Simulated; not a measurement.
# The band structure of 1T-CaCl₂ monolayer in an electric field

1T-CaCl₂ monolayer, with a = 4.070 Å in the plane. A PBE calculation by the program (a plane-wave cutoff of 420 eV and 12 × 12 × 1 k-points). The field stands at right angles to the layer. Each panel has its zero at its own valence-band top.

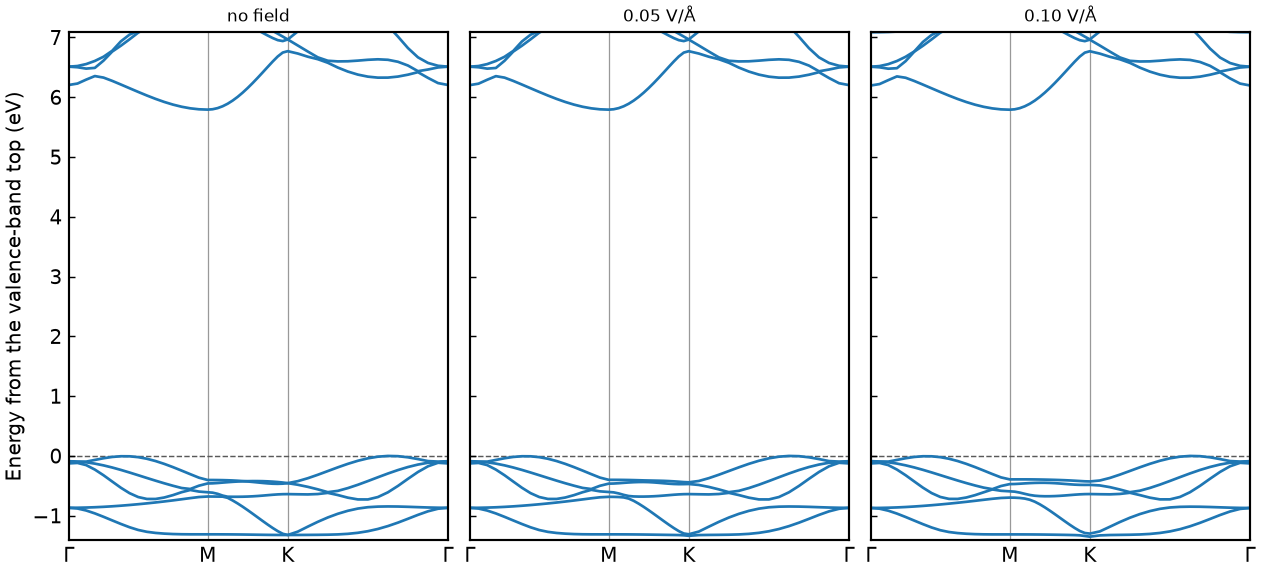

| field | gap on the path (eV) | smallest vertical gap (eV) | valence top | conduction bottom |
| --- | --- | --- | --- | --- |
| no field | 5.79 | 6.05 | between Γ and K (about 37 % of the way from Γ) | M |
| 0.05 V/Å | 5.79 | 6.05 | between Γ and K (about 37 % of the way from Γ) | M |
| 0.10 V/Å | 5.79 | 6.05 | between Γ and K (about 37 % of the way from Γ) | M |

The gap on this path changes by less than 0.01 eV. PBE as a rule gives too small a gap, so the measured one is probably larger.

What the underlying runs cost (PBE-D3(BJ), CaCl2, 3 atoms, k-mesh 12×12×1, cutoff 420 eV), all on 2 threads of Arm Neoverse V1, shared host:

| run | runs | wall time |
| --- | --- | --- |
| SCF, bands and DOS | 1 | 18 s |
| SCF and bands | 2 | 11 s each |
